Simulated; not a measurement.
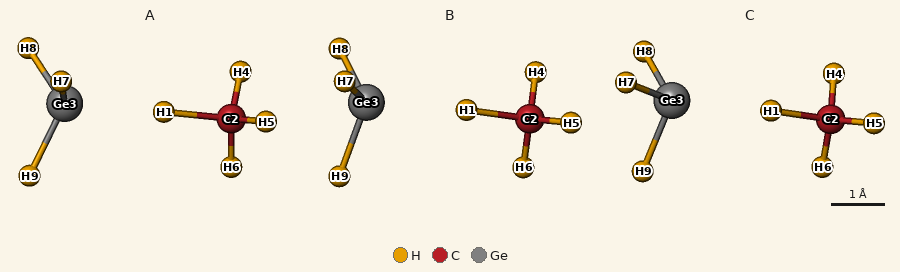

3 geometries from one constrained relaxation of CH₇Ge (multiplicity 2), in shuffled order. Style: ball-and-stick. Shown at a tilt.

The reaction that was planned forms H1–Ge3 and breaks H1–C2 (atoms numbered from 1 in input order).

These are results of UKS PBE0-D4/def2-SVP, not measurements. Settings: held fixed: the distance between atoms 1 (H) and 3 (Ge), the distance between atoms 1 (H) and 2 (C), counting from 1; force threshold 0.04 eV/Å; at most 150 steps.

Question: Order the frames from highest to lowest energy.

Answer: C, B, A. They are steps 0, 3, 6, at +4.08 kcal/mol, +0.38 kcal/mol relative to the last. Over 6 geometry steps the energy falls by 4.08 kcal/mol. Largest force component left free by the constraints: 0.65 eV/Å at the start, 0.0073 eV/Å at the end. H7 moves most after the best rigid fit: 0.67 Å. Largest moves by element: H 0.67 Å, Ge 0.26 Å, C 0.05 Å. Among the contacts that change: C2–H4 1.078 → 1.096 Å, Ge3–H8 1.528 → 1.542 Å, Ge3–H7 1.537 → 1.543 Å. Among the angles between lasting bonds that change: H8–Ge3–H9 101.9° → 110.0°, H7–Ge3–H8 103.1° → 110.2°.

A run of the PBE0-D4/def2-SVP calculation behind this (9 atoms in its input) needed 10 s of wall time on 4 threads of Arm Neoverse V1. Launch command: `dft run in.yaml --threads 4 --pin off --events-out ev --progress --plain --max-ram 9574MiB`. The host was shared, so the time is rough. The program was a development build.
